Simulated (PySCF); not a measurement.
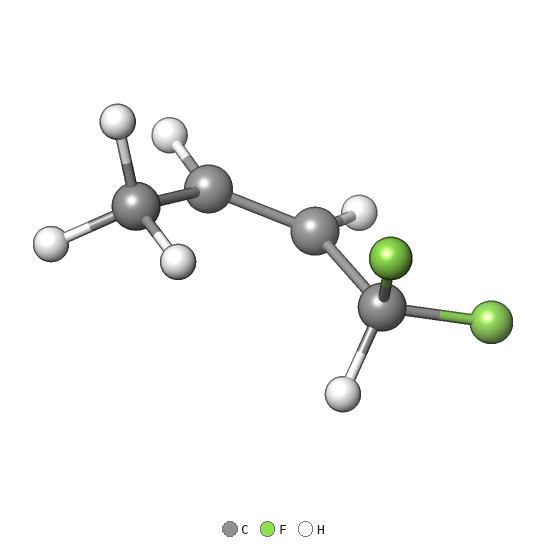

The picture shows a molecular structure as a ball-and-stick model. Every bond is drawn as one stick, whatever its order.

Identify the structure.

Formula C4H6F2. Its SMILES string is `C/C=C\C(F)F`. It has no ring. Among its groups: alkene, C–F bond. The point group is C1. Coordination: 2 C tetrahedral; 2 C trigonal planar.

The parts below concern this one geometry. Atoms keep their numbers from picture to picture. The geometry was computed by an optimisation with PBE0-D3(BJ)/def2-SVP. No frequency run is at hand to confirm it as a minimum.

### Dipole moment

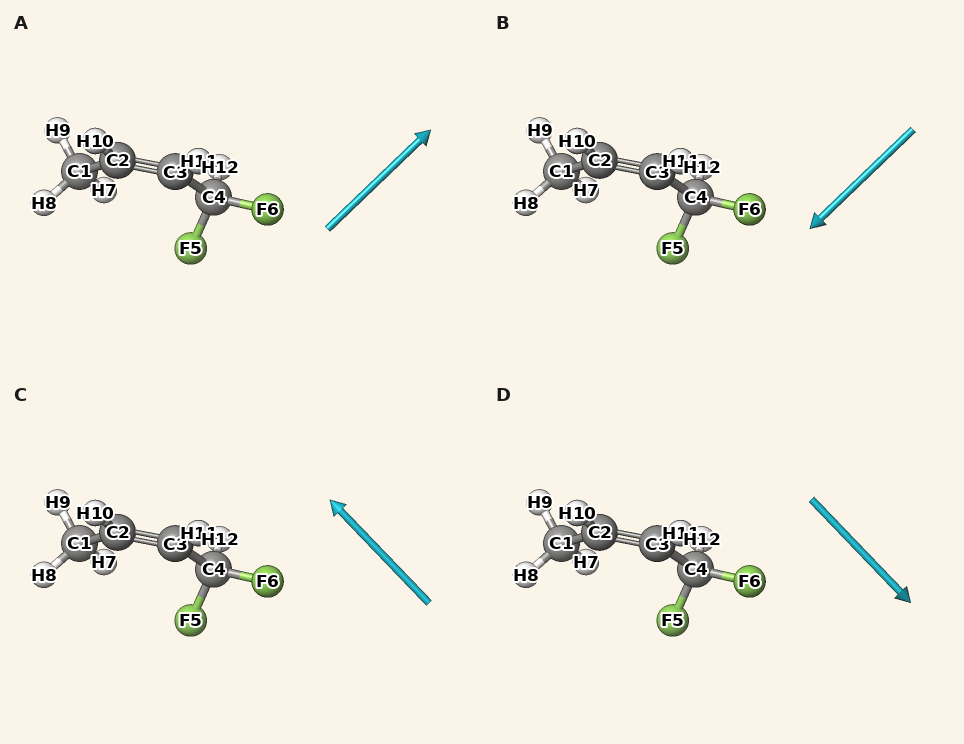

The same molecule four times, each with an arrow. No frequency run is at hand to confirm it as a minimum. Properties computed with B3LYP/def2-SVPD, gas phase (PySCF 2.14.0).

Which arrow points along the dipole moment, from the negative to the positive end?

Answer. C. The dipole moment is 2.62 D; it points from the side of F6 to the side of H9 (the outermost atoms at the two ends).

### Polarisability

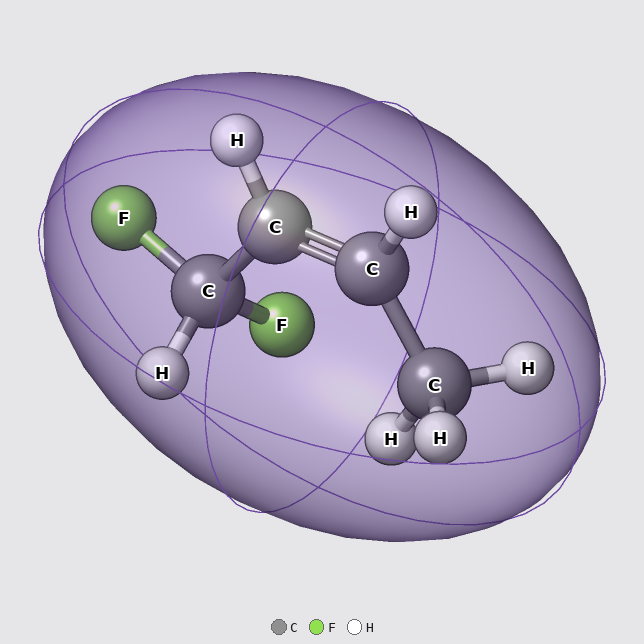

The ellipsoid shows the static dipole polarisability: its half-axes are proportional to the principal values. No frequency run is at hand to confirm it as a minimum. Method: BHandHLYP/def2-SVPD (PySCF 2.14.0).

Give the principal values, the mean and the anisotropy.

Answer. Principal values 40.4, 47.4, 65.6 bohr³; mean 51.1 bohr³ (7.58 Å³); anisotropy 22.5 bohr³, so the longest axis is 1.62 times the shortest.

### Excitation

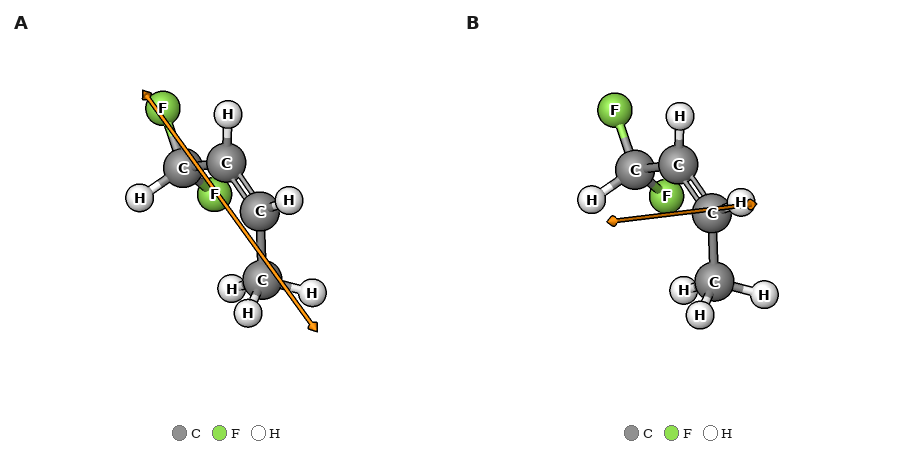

The double arrows show the directions of two transition dipoles from the ground state (lengths mean nothing). No frequency run is at hand to confirm it as a minimum. Level of theory: TDDFT PBE/def2-SVPD, vertical, gas phase, core orbitals frozen in the response (PySCF 2.14.0).

One belongs to singlet state 2 and one to singlet state 5. Which is which?

Answer. A: state 2, 6.67 eV (186 nm), oscillator strength 0.096, of mixed character, with the largest part HOMO → LUMO+1 (weight 0.43).
B: state 5, 7.67 eV (162 nm), oscillator strength 0.020, mainly HOMO → LUMO+3 (weight 0.93).

Wall time of the runs with 12 atoms in the input: TDDFT BHandHLYP/def2-SVPD, 66 s; TDDFT B3LYP/def2-SVPD, 67 s; PBE0-D3(BJ)/def2-SVP geometry optimisation, 97 s; TDDFT PBE/def2-SVPD, 2.4 min. They ran on one thread of Arm Neoverse N1. The times give a sense of scale, and aren't a controlled comparison. The hosts were shared, so the times are rough.
